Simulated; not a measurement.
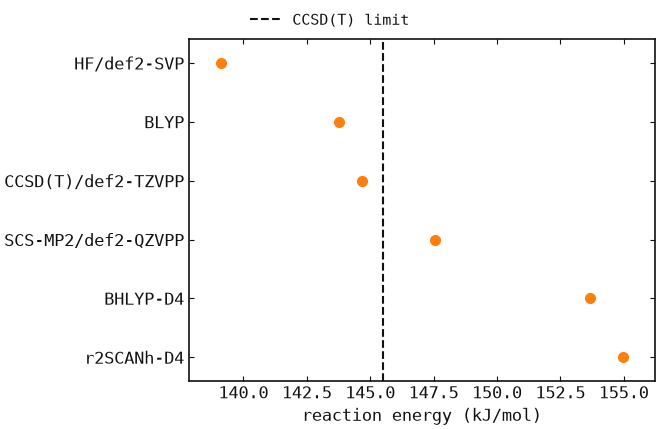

Electronic reaction energy of SiN₂H₅OF (N[Si](N)(O)F) + H₂ ([H][H]) → SiN₂H₆O (N[SiH](N)O) + HF (F) (SMILES in brackets) at several levels (functionals in def2-TZVPP unless a basis is named), isolated molecules at PBE0-D4 triple-zeta geometries, minima by their frequencies, no zero-point or thermal terms. The line is frozen-core CCSD(T) at the basis limit (MP2 extrapolated from triple and quadruple zeta, plus CCSD(T) less MP2 in a smaller set). No dispersion term is added to BLYP. The distance of HF/def2-SVP, CCSD(T)/def2-TZVPP and SCS-MP2/def2-QZVPP to the limit includes basis error.

### Which level comes closest to the line (CCSD(T) limit), and which misses most?

Closest CCSD(T)/def2-TZVPP (144.7 kJ/mol), against 145.5 kJ/mol; farthest r2SCANh-D4 (155.0 kJ/mol).

### What do zero-point energy and temperature add?

Zero-point change 12.9 kJ/mol; at 298.15 K and 1 bar the CCSD(T) limit plus thermal terms gives an enthalpy of reaction of 155.9 and a free energy of 149.6 kJ/mol (harmonic PBE0-D4 modes, ideal gas).
